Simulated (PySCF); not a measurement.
NMR shielding calculation, with input and output: C4H7FO2S

- system: C4H7FO2S, SMILES O=S1(=O)CC[C@H](F)C1
- method: GIAO B97-2/pcSseg-1 NMR shielding, non-relativistic, IEF-PCM acetone (PySCF 2.14.0)

The geometry comes from this level: GFN2-xTB. Figures and captions count atoms from 1; the log counts them from 0 in places.

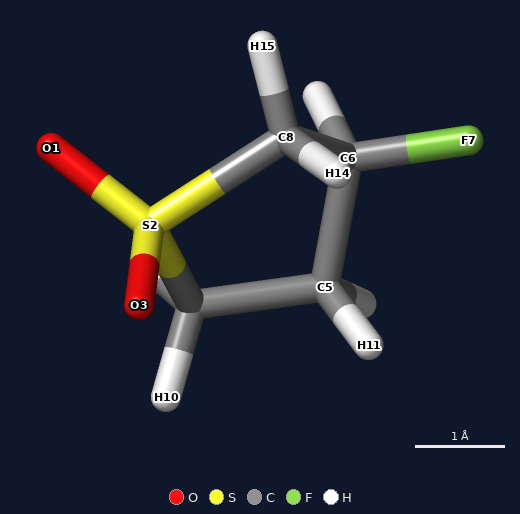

Fig. 1: The input geometry (stick view, seen at a tilt; atoms are numbered from 1 in the order of the input). Bond lengths as drawn: C–C 1.51 to 1.53 Å, C–F 1.38 Å, C–H 1.08 to 1.10 Å, C–S 1.83 Å and O–S 1.43 Å.

Input file
```
{"job": {"xc": "B97-2", "basis": "pcSseg-1", "solvent": "acetone", "kind": "nmr", "pop": false}, "charge": 0, "multiplicity": 1}
O      0.152020     1.449748    -2.112343
S      0.239260     1.304160    -0.688060
O      0.596707     2.459818     0.081300
C     -1.301169     0.555412    -0.038408
C     -0.781828    -0.554451     0.844863
C      0.399430    -1.195581     0.108875
F      1.011014    -2.115460     0.933830
C      1.357986    -0.088402    -0.274442
H     -1.862210     0.191022    -0.893791
H     -1.863091     1.312345     0.496915
H     -0.414775    -0.145348     1.788514
H     -1.542710    -1.303936     1.066684
H      0.059803    -1.756843    -0.770456
H      1.970675     0.210107     0.571695
H      1.974473    -0.314603    -1.137089
```

The first line tells a small driver script what to run in PySCF; the rest is the geometry in Å.

Hardware: 1 CPU thread, shared host.

Launch command:
```bash
OMP_NUM_THREADS=1 python <driver script> task.json out
```

What the program printed
```
coarse grid: 13568 points
cycle   1  E = -804.5706860441  dE =  1.812e+00  |g| = 1.213e+00  |ddm| = 3.714e+00
cycle   2  E = -803.9853918804  dE =  5.853e-01  |g| = 2.159e+00  |ddm| = 2.603e+00
cycle   3  E = -804.8203754830  dE = -8.350e-01  |g| = 1.811e-01  |ddm| = 1.867e+00
cycle   4  E = -804.8272603390  dE = -6.885e-03  |g| = 6.713e-02  |ddm| = 1.927e-01
cycle   5  E = -804.8282365866  dE = -9.762e-04  |g| = 1.175e-02  |ddm| = 5.175e-02
cycle   6  E = -804.8282625736  dE = -2.599e-05  |g| = 3.893e-03  |ddm| = 1.338e-02
cycle   7  E = -804.8282650813  dE = -2.508e-06  |g| = 1.109e-03  |ddm| = 3.214e-03
final grid: 128208 points
cycle   8  E = -804.9007013301  dE = -6.599e-05  |g| = 8.082e-03  |ddm| = 2.911e-02
cycle   9  E = -804.9006890235  dE =  1.231e-05  |g| = 1.165e-02  |ddm| = 1.429e-02
cycle  10  E = -804.9007113850  dE = -2.236e-05  |g| = 1.228e-03  |ddm| = 9.003e-03
cycle  11  E = -804.9007116591  dE = -2.741e-07  |g| = 4.324e-04  |ddm| = 1.254e-03
cycle  12  E = -804.9007116864  dE = -2.721e-08  |g| = 1.012e-04  |ddm| = 3.162e-04
cycle  13  E = -804.9007116882  dE = -1.846e-09  |g| = 2.704e-05  |ddm| = 9.766e-05
cycle  14  E = -804.9007116883  dE = -1.253e-10  |g| = 5.678e-06  |ddm| = 2.195e-05
```

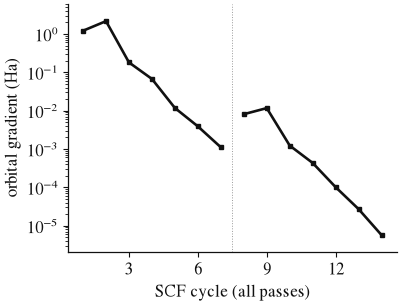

Fig. 2: Convergence of the self-consistent field: orbital gradient against the SCF cycle. The dotted line marks the change from a coarse to the final integration grid. The first 7 cycles use a coarse grid, the final grid takes over at cycle 8, and the field converges after 14 cycles in all.

```
converged SCF energy = -804.9007116883

GIAO shielding tensors (ppm)
atom      isotropic    diamagn.    paramagn.     s11        s22        s33       span
  0 O      110.561     399.655    -289.094     65.679     92.899    173.106    107.427
  1 S      168.727    1051.490    -882.762     68.975    192.668    244.539    175.563
  2 O      119.261     399.922    -280.661     66.864    113.710    177.209    110.345
  3 C      125.335     256.411    -131.075     95.862    102.437    177.707     81.844
  4 C      152.423     250.836     -98.413    130.094    154.799    172.376     42.282
  5 C       94.185     245.390    -151.205     53.739     78.211    150.604     96.865
  6 F      387.314     471.872     -84.557    371.630    389.028    401.284     29.654
  7 C      123.753     256.822    -133.068     94.391    113.009    163.860     69.468
  8 H       28.661      31.076      -2.416     25.070     27.722     33.190      8.120
  9 H       28.263      29.713      -1.450     25.521     26.746     32.522      7.001
 10 H       29.483      31.417      -1.934     26.253     27.953     34.242      7.989
 11 H       29.005      29.594      -0.590     25.058     26.604     35.353     10.295
 12 H       26.260      30.541      -4.281     23.117     26.890     28.772      5.655
 13 H       28.530      30.834      -2.304     25.656     27.814     32.120      6.464
 14 H       28.072      29.762      -1.690     25.477     27.063     31.675      6.198
```

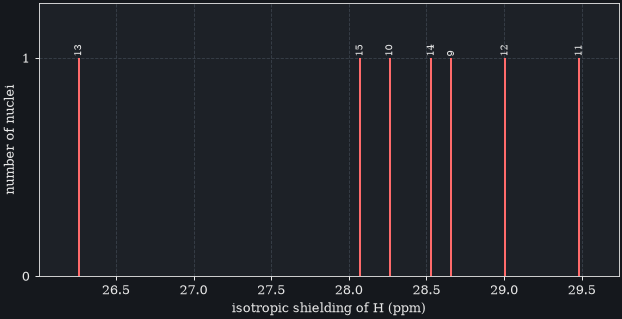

Fig. 3: Isotropic shieldings of the hydrogen nuclei in this fixed geometry, labelled by atom number; shielding grows to the right, so chemical shift grows to the left. The least shielded is H13 (26.3 ppm), the most shielded H11 (29.5 ppm).

Results in brief

```csv
quantity,value
outcome,converged
total energy,−804.900712 hartree
HOMO,−8.06 eV
LUMO,1.09 eV
dipole moment,4.70 D
"isotropic shielding, O",110.6 to 119.3 ppm
"isotropic shielding, S",168.7 ppm
"isotropic shielding, C",94.2 to 152.4 ppm
"isotropic shielding, F",387.3 ppm
"isotropic shielding, H",26.3 to 29.5 ppm
wall time,22 s
peak memory,0.93 GiB
```

Hardware used: one thread of Arm Neoverse V1. The machine was shared with other jobs.
